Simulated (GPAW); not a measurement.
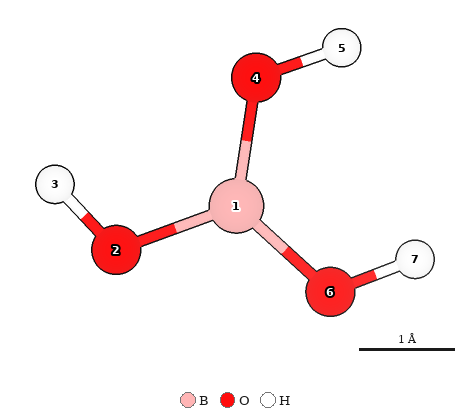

**Figure 1.** The structure (ball-and-stick view, seen on its broad side; atoms are numbered from 1 in the order of the input). Bond lengths as drawn: B–O 1.35 to 1.37 Å and H–O 0.96 Å.

# BH3O3: property calculation

BH3O3 (B(OH)3), SMILES OB(O)O, computed with WC/sz(dzp), RKS, scalar-relativistic datasets (GPAW 26.7.0).

The geometry comes from this level: GFN2-xTB.

The input (bh3o3_sp.py):
```python
from ase import Atoms
from gpaw import GPAW, setup_paths
from gpaw.atom.configurations import parameters
from gpaw.atom.generator import Generator

mol = Atoms(["B", "O", "H", "O", "H", "O", "H"],
    positions=[[  0.179410,  -0.132540,  -0.077360],
               [  1.490810,  -0.199570,  -0.389610],
               [  1.952260,   0.628070,  -0.259260],
               [ -0.320640,   1.062710,   0.374830],
               [ -1.250820,   1.097850,   0.589780],
               [ -0.562320,  -1.258630,  -0.232330],
               [ -1.488690,  -1.197890,  -0.006060]])
mol.center(vacuum=7.0)

for symbol in ["B", "H", "O"]:
    Generator(symbol, xcname="WC", scalarrel=True, nofiles=True, txt=None).run(**parameters[symbol])
setup_paths.insert(0, ".")

calc = GPAW(mode="lcao",
            basis="sz(dzp)",
            h=0.16,
            xc="WC",
            occupations={"name": "marzari-vanderbilt", "width": 0.2},
            maxiter=60,
            txt="-")
mol.calc = calc

energy = mol.get_potential_energy()
print(f"Energy: {energy:.5f} eV")
forces = mol.get_forces()
print("Forces (eV/Ang)")
for symbol, f in zip(mol.symbols, forces):
    print(f'{symbol:2} {f[0]:9.4f} {f[1]:9.4f} {f[2]:9.4f}')
homo, lumo = calc.get_homo_lumo()
print(f"HOMO                    {homo:.3f} eV")
print(f"LUMO: {lumo:.3f} eV")
print(f"Gap = {lumo - homo:.3f} eV")
```

Hardware: 1 thread of Intel Xeon (Granite Rapids), 64 GiB of memory available, shared host.

Launch command:
```bash
OMP_NUM_THREADS=1 python bh3o3_sp.py
```

Log:
```
__  _  _
 | _ |_)|_||  |
 |__||  | ||/\| - 26.7.0

units:  Angstrom and eV
cores:  1
OpenMP: False

Versions:
  Python: 3.12.14
  ASE:    3.29.0
  Numpy:  2.5.5
  Scipy:  1.18.1
  Libxc:  7.0.0

        _gpaw.cpython-312-x86_64-linux-gnu.so

Input parameters:
  mode=LCAO(),
  basis={'default': 'sz(dzp)'},
  h=0.16,
  maxiter=60,
  occupations=Occupations(name='marzari-vanderbilt', width=0.2),
  xc=XC(name='WC')
           .------------------------------------------.
          /|                                          |
         / |                                          |
        /  |                                          |
       /   |                                          |
      /    |                                          |
     /     |                                          |
    /      |                                          |
   /       |                                          |
  /        |                                          |
 *         |                                          |
 |         |                                          |
 |         |                                          |
 |         |             H O                          |
 |         |               B    H                     |
 |         |           H O     O                      |
 |         |                                          |
 |         |                                          |
 |         .------------------------------------------.
 |        /                                          /
 |       /                                          /
 |      /                                          /
 |     /                                          /
 |    /                                          /
 |   /                                          /
 |  /                                          /
 | /                                          /
 |/                                          /
 *------------------------------------------*

Atoms  # Å, Bohr magnetons
|   | symbol |         x |        y |        z |    initial magnetic moments |
|---|--------|-----------|----------|----------|-----------------------------|
| 0 |      B |  8.668100 | 8.126090 | 7.312250 | ( 0.0000,  0.0000,  0.0000) |
| 1 |      O |  9.979500 | 8.059060 | 7.000000 | ( 0.0000,  0.0000,  0.0000) |
| 2 |      H | 10.440950 | 8.886700 | 7.130350 | ( 0.0000,  0.0000,  0.0000) |
| 3 |      O |  8.168050 | 9.321340 | 7.764440 | ( 0.0000,  0.0000,  0.0000) |
| 4 |      H |  7.237870 | 9.356480 | 7.979390 | ( 0.0000,  0.0000,  0.0000) |
| 5 |      O |  7.926370 | 7.000000 | 7.157280 | ( 0.0000,  0.0000,  0.0000) |
| 6 |      H |  7.000000 | 7.060740 | 7.383550 | ( 0.0000,  0.0000,  0.0000) |

Unit cell  # Å
| periodic |         x |         y |         z |   lengths |    angles |
|----------|-----------|-----------|-----------|-----------|-----------|
|       no | 17.440950 |  0.000000 |  0.000000 | 17.440950 | 90.000000 |
|       no |  0.000000 | 16.356480 |  0.000000 | 16.356480 | 90.000000 |
|       no |  0.000000 |  0.000000 | 14.979390 | 14.979390 | 90.000000 |

Number of symmetries: 1
Symmetry operations  # r_c * U_cc + t_c -> r_c
|   | kind |            matrix            |
|---|------|------------------------------|
| 0 |  E   |  1, 0, 0,  0, 1, 0,  0, 0, 1 |

BZ-sampling:
  Number of BZ points: 1
  Number of IBZ points: 1

  Monkhorst-Pack size: [1, 1, 1]
  Monkhorst-Pack shift: [0, 0, 0]

K-points  # in reciprocal-cell coordinates
|   |                                coordinates |     weight |
|---|--------------------------------------------|------------|
| 0 | (  0.00000000,   0.00000000,   0.00000000) | 1.00000000 |

basis functions: 19
Spin-components: 1 (collinear spins)
Bands:           19
Projectors:      29
Spin-degeneracy: 2
Datatype:        <class 'float'>

  Storage: CPU
  Wave functions: 2_888 bytes (2_888 per core)

Parallelization:
  kpt:    1
  domain: 1
  band:   1

Density:
  Valence electrons: 24.0
  Components: 1
  Grid points: [108 104  92]
  Charge: 0.0  # |e|

Potential:
  Grid points: [108 104  92]

species:
  B:
    name:    Boron
    Z:       5.0
    valence: 3
    core:    2
    charge:  0.0  # [|e|]
    file:    B.WC
    compensation charges:
      type: gauss
      rc: 0.20  # [Å]
      lmax: 2
    cutoffs:
      filter: 1.14  # [Å]
      core: 1.38  # [Å]
    projectors
    | kind |    occ | energy [eV] | rcut [Å] |
    |------|--------|-------------|----------|
    |   2s |  2.000 |      -9.378 |    0.635 |
    |   2p |  1.000 |      -3.551 |    0.635 |
    |    s |        |      17.833 |    0.635 |
    |    p |        |      23.660 |    0.635 |
    |    d |        |       0.000 |    0.635 |

    LCAO basis set for B:
      Name: sz(dzp)
      File: B.dzp.basis.gz
      Number of radial functions: 2
      Number of spherical harmonics: 4
        l=0, rc=6.6719 Bohr: 2s-sz confined orbital
        l=1, rc=8.2188 Bohr: 2p-sz confined orbital
      Number of RI-basis functions 0

  O:
    name:    Oxygen
    Z:       8.0
    valence: 6
    core:    2
    charge:  0.0  # [|e|]
    file:    O.WC
    compensation charges:
      type: gauss
      rc: 0.21  # [Å]
      lmax: 2
    cutoffs:
      filter: 1.17  # [Å]
      core: 0.83  # [Å]
    projectors
    | kind |    occ | energy [eV] | rcut [Å] |
    |------|--------|-------------|----------|
    |   2s |  2.000 |     -23.826 |    0.688 |
    |   2p |  4.000 |      -9.000 |    0.598 |
    |    s |        |       3.386 |    0.688 |
    |    p |        |      18.211 |    0.598 |
    |    d |        |       0.000 |    0.619 |

    LCAO basis set for O:
      Name: sz(dzp)
      File: O.dzp.basis.gz
      Number of radial functions: 2
      Number of spherical harmonics: 4
        l=0, rc=4.3438 Bohr: 2s-sz confined orbital
        l=1, rc=5.3906 Bohr: 2p-sz confined orbital
      Number of RI-basis functions 0

  H:
    name:    Hydrogen
    Z:       1.0
    valence: 1
    core:    0
    charge:  0.0  # [|e|]
    file:    H.WC
    compensation charges:
      type: gauss
      rc: 0.15  # [Å]
      lmax: 2
    cutoffs:
      filter: 0.85  # [Å]
      core: 0.53  # [Å]
    projectors
    | kind |    occ | energy [eV] | rcut [Å] |
    |------|--------|-------------|----------|
    |   1s |  1.000 |      -6.369 |    0.476 |
    |    s |        |      20.842 |    0.476 |
    |    p |        |       0.000 |    0.476 |

    LCAO basis set for H:
      Name: sz(dzp)
      File: H.dzp.basis.gz
      Number of radial functions: 1
      Number of spherical harmonics: 1
        l=0, rc=6.4219 Bohr: 1s-sz confined orbital
      Number of RI-basis functions 0

Reference energy: -6816.545743  # eV

eigensolver:
  <gpaw.new.lcao.eigensolver.LCAOEigensolver object at 0x75ca99cb32c0>
density mixing:
  MSR1-Mixer
  Pratt-step length: 0.05
  Maximum mixing coefficient: 0.75
  Old densities: 10
  SVD Regularization: 0.005
  Good broyden scale: 1.0
  Trust region scale: 1.0
  Backstep threshold: 4.0
  History deletion threshold: 6.0
  Fourier metric: weight=20.0, sigma=0.015

occupation numbers:
  Marzari-Vanderbilt:
    width: 0.2000  # eV

FastPoissonSolver using
    Stencil: 6*3+1=19 point O(h^6) finite-difference Laplacian
    FFT axes: []
    FST axes: [np.int64(2), np.int64(1), np.int64(0)]

xc functional:
  name: WC with 2 nearest neighbor stencil
interpolation: tri-quintic # 5. degree polynomial

           .------------------------------------------.
          /|                                          |
         / |                                          |
        /  |                                          |
       /   |                                          |
      /    |                                          |
     /     |                                          |
    /      |                                          |
   /       |                                          |
  /        |                                          |
 *         |                                          |
 |         |                                          |
 |         |                                          |
 |         |             H O                          |
 |         |               B    H                     |
 |         |           H O     O                      |
 |         |                                          |
 |         |                                          |
 |         .------------------------------------------.
 |        /                                          /
 |       /                                          /
 |      /                                          /
 |     /                                          /
 |    /                                          /
 |   /                                          /
 |  /                                          /
 | /                                          /
 |/                                          /
 *------------------------------------------*

Atoms  # Å, Bohr magnetons
|   | symbol |         x |        y |        z |    initial magnetic moments |
|---|--------|-----------|----------|----------|-----------------------------|
| 0 |      B |  8.668100 | 8.126090 | 7.312250 | ( 0.0000,  0.0000,  0.0000) |
| 1 |      O |  9.979500 | 8.059060 | 7.000000 | ( 0.0000,  0.0000,  0.0000) |
| 2 |      H | 10.440950 | 8.886700 | 7.130350 | ( 0.0000,  0.0000,  0.0000) |
| 3 |      O |  8.168050 | 9.321340 | 7.764440 | ( 0.0000,  0.0000,  0.0000) |
| 4 |      H |  7.237870 | 9.356480 | 7.979390 | ( 0.0000,  0.0000,  0.0000) |
| 5 |      O |  7.926370 | 7.000000 | 7.157280 | ( 0.0000,  0.0000,  0.0000) |
| 6 |      H |  7.000000 | 7.060740 | 7.383550 | ( 0.0000,  0.0000,  0.0000) |

Unit cell  # Å
| periodic |         x |         y |         z |   lengths |    angles |
|----------|-----------|-----------|-----------|-----------|-----------|
|       no | 17.440950 |  0.000000 |  0.000000 | 17.440950 | 90.000000 |
|       no |  0.000000 | 16.356480 |  0.000000 | 16.356480 | 90.000000 |
|       no |  0.000000 |  0.000000 | 14.979390 | 14.979390 | 90.000000 |

Number of symmetries: 1
Symmetry operations  # r_c * U_cc + t_c -> r_c
|   | kind |            matrix            |
|---|------|------------------------------|
| 0 |  E   |  1, 0, 0,  0, 1, 0,  0, 0, 1 |

BZ-sampling:
  Number of BZ points: 1
  Number of IBZ points: 1

  Monkhorst-Pack size: [1, 1, 1]
  Monkhorst-Pack shift: [0, 0, 0]

K-points  # in reciprocal-cell coordinates
|   |                                coordinates |     weight |
|---|--------------------------------------------|------------|
| 0 | (  0.00000000,   0.00000000,   0.00000000) | 1.00000000 |

basis functions: 19
Spin-components: 1 (collinear spins)
Bands:           19
Projectors:      29
Spin-degeneracy: 2
Datatype:        <class 'float'>

  Storage: CPU
  Wave functions: 2_888 bytes (2_888 per core)

Parallelization:
  kpt:    1
  domain: 1
  band:   1

Density:
  Valence electrons: 24.0
  Components: 1
  Grid points: [108 104  92]
  Charge: 0.0  # |e|

Potential:
  Grid points: [108 104  92]

species:
  B:
    name:    Boron
    Z:       5.0
    valence: 3
    core:    2
    charge:  0.0  # [|e|]
    file:    B.WC
    compensation charges:
      type: gauss
      rc: 0.20  # [Å]
      lmax: 2
    cutoffs:
      filter: 1.14  # [Å]
      core: 1.38  # [Å]
    projectors
    | kind |    occ | energy [eV] | rcut [Å] |
    |------|--------|-------------|----------|
    |   2s |  2.000 |      -9.378 |    0.635 |
    |   2p |  1.000 |      -3.551 |    0.635 |
    |    s |        |      17.833 |    0.635 |
    |    p |        |      23.660 |    0.635 |
    |    d |        |       0.000 |    0.635 |

    LCAO basis set for B:
      Name: sz(dzp)
      File: B.dzp.basis.gz
      Number of radial functions: 2
      Number of spherical harmonics: 4
        l=0, rc=6.6719 Bohr: 2s-sz confined orbital
        l=1, rc=8.2188 Bohr: 2p-sz confined orbital
      Number of RI-basis functions 0

  O:
    name:    Oxygen
    Z:       8.0
    valence: 6
    core:    2
    charge:  0.0  # [|e|]
    file:    O.WC
    compensation charges:
      type: gauss
      rc: 0.21  # [Å]
      lmax: 2
    cutoffs:
      filter: 1.17  # [Å]
      core: 0.83  # [Å]
    projectors
    | kind |    occ | energy [eV] | rcut [Å] |
    |------|--------|-------------|----------|
    |   2s |  2.000 |     -23.826 |    0.688 |
    |   2p |  4.000 |      -9.000 |    0.598 |
    |    s |        |       3.386 |    0.688 |
    |    p |        |      18.211 |    0.598 |
    |    d |        |       0.000 |    0.619 |

    LCAO basis set for O:
      Name: sz(dzp)
      File: O.dzp.basis.gz
      Number of radial functions: 2
      Number of spherical harmonics: 4
        l=0, rc=4.3438 Bohr: 2s-sz confined orbital
        l=1, rc=5.3906 Bohr: 2p-sz confined orbital
      Number of RI-basis functions 0

  H:
    name:    Hydrogen
    Z:       1.0
    valence: 1
    core:    0
    charge:  0.0  # [|e|]
    file:    H.WC
    compensation charges:
      type: gauss
      rc: 0.15  # [Å]
      lmax: 2
    cutoffs:
      filter: 0.85  # [Å]
      core: 0.53  # [Å]
    projectors
    | kind |    occ | energy [eV] | rcut [Å] |
    |------|--------|-------------|----------|
    |   1s |  1.000 |      -6.369 |    0.476 |
    |    s |        |      20.842 |    0.476 |
    |    p |        |       0.000 |    0.476 |

    LCAO basis set for H:
      Name: sz(dzp)
      File: H.dzp.basis.gz
      Number of radial functions: 1
      Number of spherical harmonics: 1
        l=0, rc=6.4219 Bohr: 1s-sz confined orbital
      Number of RI-basis functions 0

Reference energy: -6816.545743  # eV

eigensolver:
  <gpaw.new.lcao.eigensolver.LCAOEigensolver object at 0x75ca77e2f2c0>
density mixing:
  MSR1-Mixer
  Pratt-step length: 0.05
  Maximum mixing coefficient: 0.75
  Old densities: 10
  SVD Regularization: 0.005
  Good broyden scale: 1.0
  Trust region scale: 1.0
  Backstep threshold: 4.0
  History deletion threshold: 6.0
  Fourier metric: weight=20.0, sigma=0.015

occupation numbers:
  Marzari-Vanderbilt:
    width: 0.2000  # eV

FastPoissonSolver using
    Stencil: 6*3+1=19 point O(h^6) finite-difference Laplacian
    FFT axes: []
    FST axes: [np.int64(2), np.int64(1), np.int64(0)]

xc functional:
  name: WC with 2 nearest neighbor stencil
interpolation: tri-quintic # 5. degree polynomial

Initialization done in: 18.488 s

convergence criteria:
- Maximum [total energy] change in last 3 cyles: 0.0005 eV / valence electron
- Maximum integral of absolute [dens]ity change: 0.0001 electrons / valence electron
- Maximum integral of absolute [eigenst]ate change: 4e-08 eV^2 / valence electron
maximum number of iterations: 60

SCF iterations
|iter     |     time |      energy | eigst |  dens |
|---------|----------|-------------|-------|-------|
|iter:   1| 00:00:18 |  -35.937403 |      c|       |
|iter:   2| 00:00:21 |  -35.187677 |      c| -0.82 |
|iter:   3| 00:00:24 |  -31.707100 |      c| -0.86 |
|iter:   4| 00:00:27 |  -31.607796 |      c| -1.55 |
|iter:   5| 00:00:30 |  -31.592661 |      c| -1.96 |
|iter:   6| 00:00:33 |  -31.592164 |      c| -2.83 |
|iter:   7| 00:00:35 |  -31.592113c|      c| -3.20 |
|iter:   8| 00:00:38 |  -31.592112c|      c| -3.94 |
|iter:   9| 00:00:41 |  -31.592112c|      c| -4.52c|

Converged in 9 steps
SCF loop duration: 23.142 s (2.571 s/step)
Energy contributions relative to reference atoms: (reference = -6816.545743)

Energy contributions:
  Kinetic:          57.774883
  Coulomb:         -50.745750
  Zero:              0.392162
  External:          0.000000
  Xc:              -39.013407
  Entropy:           0.000000
  Spinorbit:         0.000000
  ----------------------------
  Free energy:     -31.592112
  Extrapolated:    -31.592112

dipole moment: (-0.547914, 0.363221, 0.224698)  # |e|*Ang

Fermi level: -5.319
Eigenvalues  # (at kpt = [0.000, 0.000, 0.000])
| band index |      eig [eV] | occ [0-2] |
|------------|---------------|-----------|
|          0 |       -27.489 |     2.000 |
|        ... |               |           |
|          4 |       -14.721 |     2.000 |
|          5 |       -13.287 |     2.000 |
|          6 |       -10.510 |     2.000 |
|          7 |        -9.794 |     2.000 |
|          8 |        -8.099 |     2.000 |
|          9 |        -7.702 |     2.000 |
|         10 |        -7.490 |     2.000 |
|         11 |        -7.459 |     2.000 |
|         12 |         0.909 |     0.000 |
|         13 |         1.548 |     0.000 |
|         14 |         3.351 |     0.000 |
|         15 |         3.851 |     0.000 |
|         16 |         6.820 |     0.000 |
|         17 |         9.877 |     0.000 |
|         18 |        11.696 |     0.000 |

Gap: 8.368 eV
Transition (v -> c):
  (s=0, k=0, n=11, [0.00, 0.00, 0.00]) -> (s=0, k=0, n=12, [0.00, 0.00, 0.00])
No difference between direct/indirect transitions
vacuum-level: 0.000  # V
Energy: -31.59211 eV

Forces  # eV/Ang
|        x |        y |        z |
|----------|----------|----------|
| -0.07361 | -0.03753 |  0.00084 |  # B    0
|  1.14854 | -4.34242 | -1.49126 |  # O    1
|  2.92850 |  4.40730 |  0.59412 |  # H    2
|  3.61748 |  2.72334 | -0.05617 |  # O    3
| -5.19981 |  0.72337 |  1.35660 |  # H    4
|  2.78037 | -3.31142 | -1.58690 |  # O    5
| -5.20309 | -0.18046 |  1.12642 |  # H    6

Force computation time: 0.136  # s
Forces (eV/Ang)
B    -0.0736   -0.0375    0.0008
O     1.1485   -4.3424   -1.4913
H     2.9285    4.4073    0.5941
O     3.6175    2.7233   -0.0562
H    -5.1998    0.7234    1.3566
O     2.7804   -3.3114   -1.5869
H    -5.2031   -0.1805    1.1264
HOMO                    -7.459 eV
LUMO: 0.909 eV
Gap = 8.368 eV
```

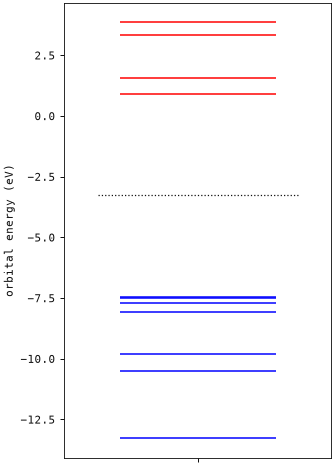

**Figure 2.** Orbital energies near the frontier; the dotted line parts filled from empty levels, and levels within 0.02 eV of each other stand side by side. Highest filled −7.46 eV, lowest empty 0.91 eV, 8.37 eV apart.

Summary:

```tsv
quantity	value
outcome	converged
energy relative to the program's reference atoms	−31.5921 eV
basis functions	19
largest force	5.422 eV/Å
HOMO	−7.46 eV
LUMO	0.91 eV
dipole moment	3.34 D
wall time	42 s
peak memory	2 GiB
```

Notes:

Settings chosen away from the usual ones: vacuum set to 7.0 (from 4.0); smear set to marzari-vanderbilt; width set to 0.2. The record of the run, not the program, notes: datasets made with stock radii, not tested.
